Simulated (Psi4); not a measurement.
# Energy and gradient calculation, with input and output: MgF$_{2}$

System: MgF$_{2}$.
Method: HF/cc-pVTZ, RHF (Psi4 1.11).

The geometry comes from this level: PBE0-D4/def2-TZVP.

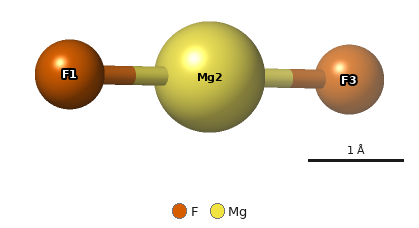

**Figure 1.** The input geometry (ball-and-stick view, seen at a tilt; atoms are numbered from 1 in the order of the input). Sticks mark near contacts. Bond lengths as drawn: F–Mg 1.75 Å.

Input (job.json)
```
{
 "schema_name": "qcschema_input",
 "schema_version": 1,
 "molecule": {
  "schema_name": "qcschema_molecule",
  "schema_version": 2,
  "symbols": ["F", "Mg", "F"],
  "geometry": [-2.67358452, 1.38857076, -1.32432007, -0.00680301, -0.04081808, -0.00831479, 2.65978952, -1.47020692, 1.30750151],
  "molecular_charge": 0,
  "molecular_multiplicity": 1,
  "fix_symmetry": "c1"
 },
 "driver": "gradient",
 "model": {
  "method": "hf",
  "basis": "cc-pVTZ"
 },
 "keywords": {
  "puream": true,
  "e_convergence": 1e-09,
  "d_convergence": 1e-08,
  "scf_type": "pk"
 }
}
```

Run on 1 thread of Intel Xeon @ 2.50GHz (Skylake/Cascade Lake), 256 GiB of memory available, shared host.

Command:
```bash
psi4 --qcschema job.json -n 1 --memory 1600MB
```

Log
```
Psi4 1.11 release

gradient() will perform analytic gradient computation.

   => Loading Basis Set <=

    Name: CC-PVTZ
    Role: ORBITAL
    Keyword: BASIS

         ---------------------------------------------------------
                                   SCF
                              RHF Reference
                        1 Threads,   1525 MiB Core
         ---------------------------------------------------------

  ==> Geometry <==

    Molecular point group: c1
    Full point group: C1

    Geometry (in Bohr), charge = 0, multiplicity = 1:

       Center              X                  Y                   Z               Mass
    ------------   -----------------  -----------------  -----------------  -----------------
         F            0.000027364819     0.000032755643    -3.299437008262    18.998403162730
         MG           0.000027364819     0.000032755643     0.000069920808    23.985041697000
         F           -0.000061912265    -0.000074108881     3.299348734871    18.998403162730

  Running in c1 symmetry.

  Rotational constants: A = 844527574.96065  B =      0.14554  C =      0.14554 [cm^-1]
  Rotational constants: A = 25318299754623.32031  B =   4363.14629  C =   4363.14629 [MHz]
  Nuclear repulsion =   77.741575537541564

  Charge       = 0
  Multiplicity = 1
  Electrons    = 30
  Nalpha       = 15
  Nbeta        = 15

  ==> Algorithm <==

  SCF Algorithm Type is PK.
  DIIS enabled.
  MOM disabled.
  Fractional occupation disabled.
  Guess Type is SAD.
  Energy threshold   = 1.00e-09
  Density threshold  = 1.00e-08
  Integral threshold = 1.00e-12

  ==> Primary Basis <==

  Basis Set: CC-PVTZ
    Blend: CC-PVTZ
    Number of shells: 32
    Number of basis functions: 94
    Number of Cartesian functions: 109
    Spherical Harmonics?: true
    Max angular momentum: 3

  ==> Integral Setup <==

  Using in-core PK algorithm.
   Calculation information:
      Number of atoms:                   3
      Number of AO shells:              32
      Number of primitives:            124
      Number of atomic orbitals:       109
      Number of basis functions:        94

      Integral cutoff                 1.00e-12
      Number of threads:                 1

  Performing in-core PK
  Using 19940690 doubles for integral storage.
  We computed 119091 shell quartets total.
  Whereas there are 139656 unique shell quartets.

  ==> DiskJK: Disk-Based J/K Matrices <==

    J tasked:                  Yes
    K tasked:                  Yes
    wK tasked:                  No
    Memory [MiB]:             1144
    Schwarz Cutoff:          1E-12

  Minimum eigenvalue in the overlap matrix is 8.9824133452E-04.
  Reciprocal condition number of the overlap matrix is 2.2936358115E-04.
    Using symmetric orthogonalization.

  ==> Pre-Iterations <==

  SCF Guess: Superposition of Atomic Densities via on-the-fly atomic UHF (no occupation information).

   -------------------------
    Irrep   Nso     Nmo
   -------------------------
     A         94      94
   -------------------------
    Total      94      94
   -------------------------

  ==> Iterations <==

                        Total Energy        Delta E     RMS |[F,P]|

   @RHF iter SAD:  -397.31340954907745   -3.97313e+02   0.00000e+00
   @RHF iter   1:  -398.55438154633731   -1.24097e+00   7.04540e-03 DIIS/ADIIS
   @RHF iter   2:  -398.63183462742967   -7.74531e-02   5.63612e-03 DIIS/ADIIS
   @RHF iter   3:  -398.70144407002408   -6.96094e-02   1.73151e-04 DIIS/ADIIS
   @RHF iter   4:  -398.70154216387277   -9.80938e-05   3.61854e-05 DIIS
   @RHF iter   5:  -398.70154883670364   -6.67283e-06   6.21949e-06 DIIS
   @RHF iter   6:  -398.70154922017321   -3.83470e-07   1.23071e-06 DIIS
   @RHF iter   7:  -398.70154924401527   -2.38421e-08   3.45997e-07 DIIS
   @RHF iter   8:  -398.70154924570841   -1.69314e-09   8.05238e-08 DIIS
   @RHF iter   9:  -398.70154924576389   -5.54792e-11   3.47638e-08 DIIS
   @RHF iter  10:  -398.70154924576855   -4.66116e-12   6.15874e-09 DIIS
  Energy and wave function converged.

  ==> Post-Iterations <==

    Orbital Energies [Eh]
    ---------------------

    Doubly Occupied:

       1A    -49.050461     2A    -26.198488     3A    -26.198473
       4A     -3.794496     5A     -2.317073     6A     -2.317073
       7A     -2.315530     8A     -1.473599     9A     -1.467512
      10A     -0.601833    11A     -0.581925    12A     -0.566207
      13A     -0.566207    14A     -0.564264    15A     -0.564264

    Virtual:

      16A      0.016687    17A      0.054582    18A      0.054582
      19A      0.098971    20A      0.194783    21A      0.194783
      22A      0.195572    23A      0.296874    24A      0.296874
      25A      0.344251    26A      0.422354    27A      0.422354
      28A      0.539359    29A      0.677223    30A      0.677223
      31A      0.796061    32A      0.880468    33A      0.880468
      34A      0.890079    35A      0.890079    36A      0.935782
      37A      0.939317    38A      0.939317    39A      0.940499
      40A      0.940499    41A      0.966028    42A      1.096249
      43A      1.096249    44A      1.161519    45A      1.193080
      46A      1.193080    47A      1.256389    48A      1.256389
      49A      1.324116    50A      1.673292    51A      1.998641
      52A      2.297781    53A      2.341866    54A      2.341866
      55A      2.450767    56A      2.450767    57A      2.590093
      58A      2.590093    59A      2.930042    60A      2.930042
      61A      3.056608    62A      3.236838    63A      5.233066
      64A      5.233066    65A      5.332920    66A      5.332920
      67A      5.371548    68A      5.559538    69A      7.462055
      70A      7.462055    71A      7.470111    72A      7.470111
      73A      7.472367    74A      7.472367    75A      7.476935
      76A      7.479319    77A      7.479319    78A      7.480169
      79A      7.482571    80A      7.482571    81A      7.493607
      82A      7.493607    83A      8.953567    84A      8.953567
      85A      9.008728    86A      9.008728    87A      9.101760
      88A      9.101760    89A      9.229261    90A      9.323274
      91A      9.323274    92A      9.360299    93A     11.664894
      94A     12.412256

    Final Occupation by Irrep:
              A
    DOCC [    15 ]
    NA   [    15 ]
    NB   [    15 ]

  @RHF Final Energy:  -398.70154924576855

   => Energetics <=

    Nuclear Repulsion Energy =             77.7415755375415642
    One-Electron Energy =                -715.7314346076199172
    Two-Electron Energy =                 239.2883098243098630
    Total Energy =                       -398.7015492457685468

Computation Completed

Properties will be evaluated at   0.000000,   0.000000,   0.000000 [a0]

Properties computed using the SCF density matrix

 Multipole Moments:

 ------------------------------------------------------------------------------------
     Multipole            Electronic (a.u.)      Nuclear  (a.u.)        Total (a.u.)
 ------------------------------------------------------------------------------------

 L = 1.  Multiply by 2.5417464519 to convert [e a0] to [Debye]
 Dipole X            :          0.0000510            0.0000175            0.0000685
 Dipole Y            :          0.0000611            0.0000209            0.0000819
 Dipole Z            :          0.0001452            0.0000446            0.0001898
 Magnitude           :                                                    0.0002178

 ------------------------------------------------------------------------------------

	total time  =         18 seconds =       0.30 minutes

         ------------------------------------------------------------
                                   SCF GRAD
         ------------------------------------------------------------

  ==> Geometry <==

    Molecular point group: c1
    Full point group: C1

    Geometry (in Bohr), charge = 0, multiplicity = 1:

       Center              X                  Y                   Z               Mass
    ------------   -----------------  -----------------  -----------------  -----------------
         F            0.000027364819     0.000032755643    -3.299437008262    18.998403162730
         MG           0.000027364819     0.000032755643     0.000069920808    23.985041697000
         F           -0.000061912265    -0.000074108881     3.299348734871    18.998403162730

  Nuclear repulsion =   77.741575537541564

  ==> Basis Set <==

  Basis Set: CC-PVTZ
    Blend: CC-PVTZ
    Number of shells: 32
    Number of basis functions: 94
    Number of Cartesian functions: 109
    Spherical Harmonics?: true
    Max angular momentum: 3

  ==> DirectJKGrad: Integral-Direct SCF Gradients <==

    Gradient:                    1
    J tasked:                  Yes
    K tasked:                  Yes
    wK tasked:                  No
    Integrals threads:           1
    Schwarz Cutoff:          1E-12

  -Total Gradient:
     Atom            X                  Y                   Z
    ------   -----------------  -----------------  -----------------
       1       -0.000000321701    -0.000000385075    -0.005619433144
       2        0.000000794092     0.000000950527     0.000051408568
       3       -0.000000472392    -0.000000565452     0.005568024577

	total time  =         37 seconds =       0.62 minutes

    Psi4 run time: 0:00:55.48
```

File result.json
```
{
 "driver": "gradient",
 "model": {
  "method": "hf",
  "basis": "cc-pVTZ"
 },
 "success": true,
 "return_result": [-3.217006987572158e-07, -3.850752264886381e-07, -0.005619433143866648, 7.94092401376377e-07, 9.505272688764342e-07, 5.140856761112744e-05, -4.7239170264801884e-07, -5.654520423825957e-07, 0.005568024576709241],
 "properties": {
  "calcinfo_nbasis": 94,
  "calcinfo_nmo": 94,
  "calcinfo_nalpha": 15,
  "calcinfo_nbeta": 15,
  "calcinfo_natom": 3,
  "nuclear_repulsion_energy": 77.74157553754156,
  "return_energy": -398.70154924576855,
  "return_gradient": [-3.217006987572158e-07, -3.850752264886381e-07, -0.005619433143866648, 7.94092401376377e-07, 9.505272688764342e-07, 5.140856761112744e-05, -4.7239170264801884e-07, -5.654520423825957e-07, 0.005568024576709241],
  "scf_one_electron_energy": -715.7314346076199,
  "scf_two_electron_energy": 239.28830982430986,
  "scf_dipole_moment": [6.845807341465505e-05, 8.194420214943954e-05, 0.00018981885595614113],
  "scf_total_energy": -398.70154924576855,
  "scf_total_gradient": [-3.217006987572158e-07, -3.850752264886381e-07, -0.005619433143866648, 7.94092401376377e-07, 9.505272688764342e-07, 5.140856761112744e-05, -4.7239170264801884e-07, -5.654520423825957e-07, 0.005568024576709241],
  "scf_iterations": 10
 }
}
```

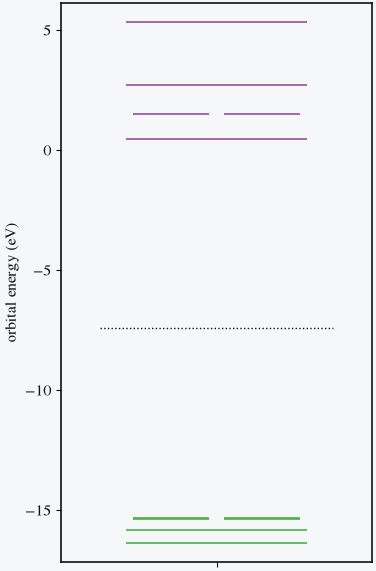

**Figure 2.** Orbital energies near the frontier; the dotted line parts filled from empty levels, and levels within 0.02 eV of each other stand side by side. Highest filled −15.35 eV, lowest empty 0.45 eV, 15.80 eV apart.

Summary

| quantity | value |
| --- | --- |
| outcome | converged |
| total energy | −398.701549 hartree |
| basis functions | 94 |
| largest force | 0.289 eV/Å |
| HOMO | −15.35 eV |
| LUMO | 0.45 eV |
| dipole moment | 0.00 D |
| wall time | 59 s |
| peak memory | 0.71 GiB |
